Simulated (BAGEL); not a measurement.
**singlet GaHClO+: a chain of runs**

Wanted: the energy (singlet GaHClO+, HF/6-31G), then a geometry optimisation (doublet GaHClO, CASSCF(3,3)/6-31G) of ClGaHO. 

Program for the calculation: BAGEL 1.2.2.

4 further runs of the same task are left out: 4 that didn't finish.

**1. Starting point**

GaHClO+: 4 atoms, total charge +1, spin state singlet. SMILES of the parent species: `[OH][Ga][Cl]`. Geometry: a rough force-field guess. That shape belongs to the parent species and isn't relaxed for this state.

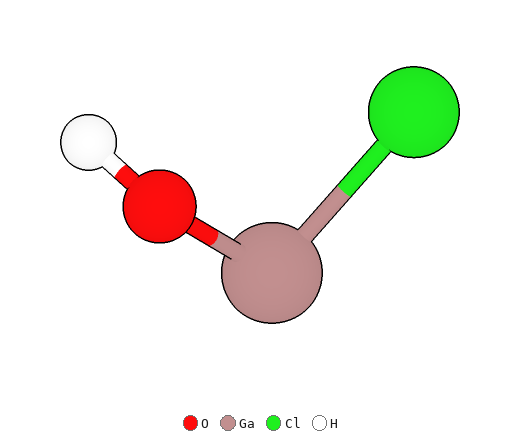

The structure, seen from a chosen angle (oxygen red, gallium pink, chlorine green, hydrogen white).

**2. A single-point energy at HF/6-31G (density fitting with qzvpp-jkfit) (run 1)**

input.json

```json
{ "bagel" : [

{
  "title" : "molecule",
  "basis" : "6-31g.json",
  "df_basis" : "qzvpp-jkfit",
  "angstrom" : true,
  "cartesian" : true,
  "geometry" : [
    { "atom" : "O", "xyz" : [       0.798900,      -0.101300,      -0.582300 ] },
    { "atom" : "Ga", "xyz" : [      -0.324700,      -1.075600,       0.406200 ] },
    { "atom" : "Cl", "xyz" : [      -1.924600,       0.557200,       0.366100 ] },
    { "atom" : "H", "xyz" : [       1.505900,       0.559500,      -0.210300 ] }
  ]
},

{
  "title" : "hf",
  "charge" : 1
},

{
  "title" : "print",
  "file" : "orbitals.molden",
  "orbitals" : true
}

]}
```

The basis set 6-31G is read from a file made from the Basis Set Exchange's data (not shown).

Command:

```
$ BAGEL_NUM_THREADS=1 BAGEL input.json > input.out
```

What it wrote:

```text
* using 1 threads per process

  ===============================================================
  ===============================================================

  Cartesian basis functions are used
  *** Geometry ***

  { "atom" : "O", "xyz" : [      1.509702,     -0.191429,     -1.100388 ] },
  { "atom" : "Ga", "xyz" : [     -0.613594,     -2.032589,      0.767607 ] },
  { "atom" : "Cl", "xyz" : [     -3.636967,      1.052955,      0.691829 ] },
  { "atom" : "H", "xyz" : [      2.845739,      1.057302,     -0.397409 ] },

  Number of auxiliary basis functions:      639

  Since a DF basis is specified, we compute 2- and 3-index integrals:
    o Being stored without compression. Storage requirement is 0.014 GB

  Number of basis functions:       53
  Number of electrons      :       57

    * METHOD: MOLECULE                             0.36

  *** RHF ***

  === Nuclear Repulsion ===
   232.9467455874

      * DIIS with orbital gradients will be used.

  === RHF iteration (6-31g.json) ===
      0      -2385.55362966          0.13382484           0.08
      1      -2227.34020680          0.22692821           0.08
      2      -2455.92958650          0.06249052           0.08
      3      -2456.03610811          0.06573433           0.08
      4      -2457.03610089          0.03242191           0.08
      5      -2457.38872443          0.01562836           0.08
      6      -2457.48410685          0.00408573           0.08
      7      -2457.48936299          0.00102998           0.08
      8      -2457.49013906          0.00054687           0.08
      9      -2457.49038428          0.00015476           0.08
     10      -2457.49041208          0.00006811           0.08
     11      -2457.49041621          0.00004671           0.08
     12      -2457.49041900          0.00001969           0.08
     13      -2457.49041989          0.00000977           0.08
     14      -2457.49042010          0.00000592           0.08
     15      -2457.49042016          0.00000258           0.08
     16      -2457.49042017          0.00000125           0.07
     17      -2457.49042017          0.00000067           0.08
     18      -2457.49042017          0.00000034           0.08
     19      -2457.49042017          0.00000018           0.08
     20      -2457.49042017          0.00000010           0.08
     21      -2457.49042017          0.00000006           0.08
     22      -2457.49042018          0.00000003           0.08
     23      -2457.49042017          0.00000001           0.08
     24      -2457.49042018          0.00000001           0.08
    * SCF iteration converged.

    * Permanent dipole moment:
           (   -1.174910,     1.925735,    -1.228648) a.u.

    * METHOD: HF                                   1.97

    * METHOD: PRINT                                0.01

  ===============================================================
```

Wall time 2.5 s (1 thread of Arm Neoverse V1, shared host); peak memory 0.14 GiB.

**3. Doublet neutral GaHClO: a geometry optimisation at CASSCF(3,3)/6-31G (density fitting with qzvpp-jkfit, 2 states averaged) (run 2)**

job.json

```json
{ "bagel": [

{
  "title": "molecule",
  "basis": "6-31g.json",
  "df_basis": "qzvpp-jkfit",
  "angstrom": true,
  "cartesian": true,
  "geometry": [
    { "atom": "O", "xyz": [       0.798900,      -0.101300,      -0.582300 ] },
    { "atom": "Ga", "xyz": [      -0.324700,      -1.075600,       0.406200 ] },
    { "atom": "Cl", "xyz": [      -1.924600,       0.557200,       0.366100 ] },
    { "atom": "H", "xyz": [       1.505900,       0.559500,      -0.210300 ] }
  ]
},

{
  "title": "hf",
  "charge": 1
},

{
  "title": "optimize",
  "opttype": "energy",
  "target": 0,
  "internal": false,
  "maxiter": 40,
  "method": [
    {
      "title": "casscf",
      "nstate": 2,
      "nact": 3,
      "nclosed": 27,
      "nspin": 1,
      "active": [23, 29, 31],
      "maxiter": 200,
      "natocc": true
    }
  ]
}

]}
```

The basis set 6-31G is read from a file made from the Basis Set Exchange's data (not shown).

Command:

```
$ BAGEL_NUM_THREADS=1 BAGEL job.json > job.out
```

What it wrote:

```text
* using 1 threads per process

  ===============================================================
  ===============================================================

  Cartesian basis functions are used
  *** Geometry ***

  { "atom" : "O", "xyz" : [      1.509702,     -0.191429,     -1.100388 ] },
  { "atom" : "Ga", "xyz" : [     -0.613594,     -2.032589,      0.767607 ] },
  { "atom" : "Cl", "xyz" : [     -3.636967,      1.052955,      0.691829 ] },
  { "atom" : "H", "xyz" : [      2.845739,      1.057302,     -0.397409 ] },

  Number of auxiliary basis functions:      639

  Since a DF basis is specified, we compute 2- and 3-index integrals:
    o Being stored without compression. Storage requirement is 0.014 GB

  Number of basis functions:       53
  Number of electrons      :       57

    * METHOD: MOLECULE                             0.37

  *** RHF ***

  === Nuclear Repulsion ===
   232.9467455874

      * DIIS with orbital gradients will be used.

  === RHF iteration (6-31g.json) ===
      0      -2385.55362966          0.13382484           0.09
      1      -2227.34020680          0.22692821           0.08
      2      -2455.92958650          0.06249052           0.08
      3      -2456.03610811          0.06573433           0.08
      4      -2457.03610089          0.03242191           0.08
      5      -2457.38872443          0.01562836           0.08
      6      -2457.48410685          0.00408573           0.08
      7      -2457.48936299          0.00102998           0.09
      8      -2457.49013906          0.00054687           0.08
      9      -2457.49038428          0.00015476           0.08
     10      -2457.49041208          0.00006811           0.09
     11      -2457.49041621          0.00004671           0.08
     12      -2457.49041900          0.00001969           0.08
     13      -2457.49041989          0.00000977           0.09
     14      -2457.49042010          0.00000592           0.08
     15      -2457.49042016          0.00000258           0.08
     16      -2457.49042017          0.00000125           0.08
     17      -2457.49042017          0.00000067           0.08
     18      -2457.49042017          0.00000034           0.08
     19      -2457.49042017          0.00000018           0.08
     20      -2457.49042017          0.00000010           0.08
     21      -2457.49042017          0.00000006           0.08
     22      -2457.49042018          0.00000003           0.08
     23      -2457.49042017          0.00000001           0.08
     24      -2457.49042018          0.00000001           0.08
    * SCF iteration converged.

    * Permanent dipole moment:
           (   -1.174910,     1.925735,    -1.228648) a.u.

    * METHOD: HF                                   2.05

    * Use approximate Hessian for optimization
  ---------------------------
      CASSCF calculation
  ---------------------------

    ==== Active orbitals : =====
         Orbital 23
         Orbital 29
         Orbital 31
    ============================

    * nstate   :      2
    * nclosed  :     27
    * nact     :      3
    * nvirt    :     23
  === CASSCF iteration (6-31g.json) ===

    * Using the second-order algorithm

      0  0     -2457.82767342     1.01e-02      0.04
      0  1     -2457.59663320     0.00e+00      0.04

      1  0     -2457.84795149     5.89e-04      0.40
      1  1     -2457.60377178     0.00e+00      0.40

      2  0     -2457.84972309     1.00e-03      0.34
      2  1     -2457.61093807     0.00e+00      0.34

      3  0     -2457.84970176     6.76e-04      0.39
      3  1     -2457.61273985     0.00e+00      0.39

      4  0     -2457.85022276     7.68e-03      0.40
      4  1     -2457.63898233     0.00e+00      0.40

      5  0     -2457.84398456     3.39e-03      0.48
      5  1     -2457.70306301     0.00e+00      0.48

      6  0     -2457.83562225     3.04e-03      0.40
      6  1     -2457.74790809     0.00e+00      0.40

      7  0     -2457.83919191     5.34e-04      0.40
      7  1     -2457.75174971     0.00e+00      0.40

      8  0     -2457.84047036     1.82e-04      0.40
      8  1     -2457.75187703     0.00e+00      0.40

      9  0     -2457.84077907     6.31e-05      0.38
      9  1     -2457.75179927     0.00e+00      0.38

     10  0     -2457.84084937     2.40e-05      0.37
     10  1     -2457.75176443     0.00e+00      0.37

     11  0     -2457.84086726     9.44e-06      0.37
     11  1     -2457.75175196     0.00e+00      0.37

     12  0     -2457.84087262     3.73e-06      0.37
     12  1     -2457.75174744     0.00e+00      0.37

     13  0     -2457.84087443     1.47e-06      0.39
     13  1     -2457.75174576     0.00e+00      0.39

     14  0     -2457.84087508     5.79e-07      0.37
     14  1     -2457.75174512     0.00e+00      0.37

     15  0     -2457.84087534     2.28e-07      0.38
     15  1     -2457.75174488     0.00e+00      0.38

     16  0     -2457.84087543     9.00e-08      0.39
     16  1     -2457.75174477     0.00e+00      0.39

     17  0     -2457.84087547     3.56e-08      0.39
     17  1     -2457.75174474     0.00e+00      0.39

     18  0     -2457.84087549     1.39e-08      0.38
     18  1     -2457.75174473     0.00e+00      0.38

     19  0     -2457.84087549     6.21e-09      0.35
     19  1     -2457.75174472     0.00e+00      0.35

    * Second-order optimization converged. *

     guess   0:   closed 1..                  open .1.
     guess   1:   closed .1.                  open 1..

  === FCI iteration ===

      0  0     -2457.83088744     1.98e-02      0.00
      0  1     -2457.74012402     2.55e-02      0.00

      1  0     -2457.84086488     8.95e-04      0.00
      1  1     -2457.75158220     2.97e-03      0.00

      2  0     -2457.84087547     3.86e-05      0.00
      2  1     -2457.75174461     6.80e-05      0.00

      3  0 *   -2457.84087549     1.29e-15      0.00
      3  1 *   -2457.75174472     1.07e-15      0.00

     * ci vector, state   0, <S^2> = 0.7500
       2a.    -0.9850134097
       2.a    -0.1655622576

     * ci vector, state   1, <S^2> = 0.7500
       a2.    -0.9866413924
       aba     0.1004208059
       a.2     0.0851144871
       aab     0.0809518911
    * Permanent dipole moment: Unrelaxed
           (   -1.097745,     1.472539,    -1.040413) a.u.

  === CASSCF Z-vector iteration ===

         0      0.0008193123     0.0054482383      0.20
         1      0.0003471521     0.0021282803      0.20
         2      0.0001667520     0.0015004546      0.19
         3      0.0000577667     0.0016896051      0.18
         4      0.0000695578     0.0015937385      0.19
         5      0.0000755165     0.0012539918      0.20
         6      0.0000373743     0.0007659788      0.20
         7      0.0000247320     0.0005569317      0.19
         8      0.0000163162     0.0003639977      0.19
         9      0.0000110462     0.0002422422      0.19
        10      0.0000102394     0.0001110208      0.19
        11      0.0000059677     0.0000561724      0.19
        12      0.0000037984     0.0000246667      0.18
        13      0.0000024659     0.0000194268      0.18
        14      0.0000017900     0.0000155370      0.19
        15      0.0000015372     0.0000098142      0.19
        16      0.0000012720     0.0000048397      0.19
        17      0.0000011274     0.0000027152      0.19
        18      0.0000009763     0.0000037656      0.19
        19      0.0000007662     0.0000032671      0.19
        20      0.0000003828     0.0000026208      0.19
        21      0.0000001196     0.0000012567      0.20
        22      0.0000000578     0.0000006451      0.19
        23      0.0000000293     0.0000001557      0.18
        24      0.0000000127     0.0000000425      0.18
        25      0.0000000068     0.0000000233      0.18
        26      0.0000000026     0.0000000109      0.19
        27      0.0000000007     0.0000000044      0.20
    * Permanent dipole moment: Relaxed
           (   -1.215420,     1.449654,    -0.981987) a.u.

  * Nuclear energy gradient

    o Atom   0
        x         -0.0657612166
        y         -0.0311027161
        z         -0.0354206343
    o Atom   1
        x          0.0066471881
        y         -0.0231692447
        z          0.0127157928
    o Atom   2
        x          0.0102680491
        y          0.0092816377
        z         -0.0095364557
    o Atom   3
        x          0.0488459796
        y          0.0449903234
        z          0.0322412972
  * Gradient computed with                              7.43

  === Convergence status ===

                         Maximum     Tolerance   Converged?
  * Gradient            0.065761      0.000300           No
  * Displacement        0.064927      0.001200           No
  * Energy change   -2457.840875      0.000001           No

  *** Geometry optimization started ***
     iter         energy               grad rms       time

      1      -2457.84087549          0.03294100       14.98
      2      -2457.84931081          0.01331659       13.50
      3      -2457.85379523          0.01050252       13.59
      4      -2457.85573587          0.03180699       13.30
      5      -2457.86024198          0.01158158       13.26
      6      -2457.85324063          0.01152771       13.27
      7      -2457.86080461          0.00683342       13.47
      8      -2457.86501590          0.00940966       13.76
      9      -2457.86658839          0.01041491       13.40
     10      -2457.86755086          0.00367020       13.34
     11      -2457.86784061          0.00279819       13.56
     12      -2457.86817248          0.00534229       13.52
     13      -2457.86782599          0.00931081       13.08
     14      -2457.86863226          0.00281372       13.36
     15      -2457.86878838          0.00184437       13.11
     16      -2457.86871826          0.00820036       13.48
     17      -2457.86896515          0.00142821       13.55
     18      -2457.86901106          0.00064217       13.02
     19      -2457.86903637          0.00140707       12.94
     20      -2457.86904606          0.00081830       13.45
     21      -2457.86905243          0.00012562       12.83
     22      -2457.86905268          0.00006177       12.61

  *** Geometry ***

  { "atom" : "O", "xyz" : [      1.848435,     -0.114151,     -1.298926 ] },
  { "atom" : "Ga", "xyz" : [     -0.420438,     -1.670932,      0.508447 ] },
  { "atom" : "Cl", "xyz" : [     -4.112902,      0.337713,      1.362337 ] },
  { "atom" : "H", "xyz" : [      2.238943,      1.386805,     -2.173804 ] },

    * METHOD: OPTIMIZE                           294.40

  ===============================================================
```

It took 5 min on 1 thread of Arm Neoverse V1, shared host; peak memory 0.19 GiB.

Step by step:

| step | energy from the first frame kept (eV) | largest force (eV/Å) |
| --- | --- | --- |
| 0 | 0.0000 | 4.1606 |
| 1 | -0.2295 | 1.5810 |
| 2 | -0.3516 | 1.1321 |
| 3 | -0.4044 | 4.5795 |
| 4 | -0.5270 | 1.6026 |
| 5 | -0.3365 | 1.6060 |
| 6 | -0.5423 | 0.7992 |
| 7 | -0.6569 | 1.1659 |
| 8 | -0.6997 | 1.3632 |
| 9 | -0.7259 | 0.4979 |
| 10 | -0.7338 | 0.3535 |
| 11 | -0.7428 | 0.6870 |
| 12 | -0.7334 | 1.2017 |
| 13 | -0.7553 | 0.3385 |
| 14 | -0.7595 | 0.2219 |
| 15 | -0.7576 | 1.0695 |
| 16 | -0.7644 | 0.1964 |
| 17 | -0.7656 | 0.0681 |
| 18 | -0.7663 | 0.1891 |
| 19 | -0.7666 | 0.1079 |
| 20 | -0.7667 | 0.0161 |
| 21 | -0.7667 | 0.0064 |

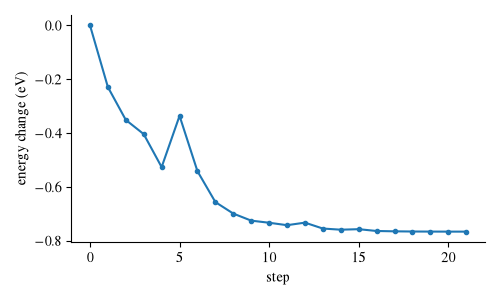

Energy along the run.

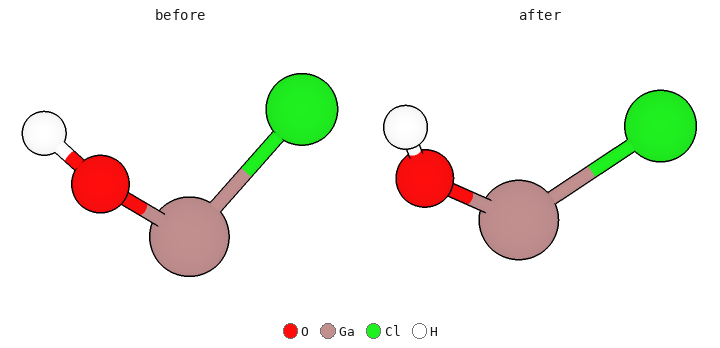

Before and after, at one scale.

After the run. Bond lengths: O1–Ga2 1.742 Å, Ga2–Cl3 2.270 Å, O1–H4 0.942 Å. Angles: O1–Ga2–Cl3 118.8°, Ga2–O1–H4 145.0°.

**4. What came out**

| quantity | value |
| --- | --- |
| run 1, HF/6-31G: total energy | -2457.49042 Eh |
| run 1, HF/6-31G: HOMO energy | -17.92 eV |
| run 1, HF/6-31G: LUMO energy | -9.16 eV |
| run 1, HF/6-31G: HOMO–LUMO gap | 8.76 eV |
| doublet neutral GaHClO: energy of root 0 | -2457.86905 Eh |

The orbitals (doublet neutral GaHClO) are averaged over several states, so each root lies above its own optimum (it can stand above Hartree-Fock), and forces and dipoles share that bias. The optimisation (doublet neutral GaHClO) took 22 steps and changed the energy by -0.767 eV.
